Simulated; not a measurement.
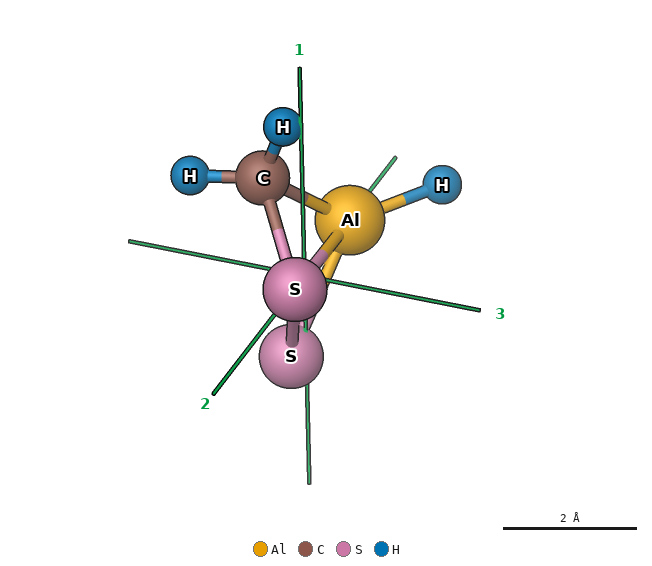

The three principal axes of inertia are drawn and numbered. Depth is shown by fading: the farther an atom, the more it takes the colour of the background. The computed structure is the end point of a PBE-D4/def2-SVP optimisation. No frequency run is at hand to confirm it as a minimum. Masses are those of the most abundant isotopes; constants are for the rigid equilibrium geometry.

> Which line is the a axis (least moment of inertia), which b and which c?

a is line 1, b is line 2, c is line 3; the moments are 107, 126, 202 u Å².

> Classify the rotor and give the rotational constants (GHz).

An asymmetric top (C1): A = 4.70, B = 4.00, C = 2.50 GHz. Ray's parameter κ is 0.36, nearer the oblate limit.

Run time: the calculation behind this (7 atoms in its input) needed 6 s of wall time on 2 threads of AMD EPYC 9R45. The host was shared, and the program was a development build.
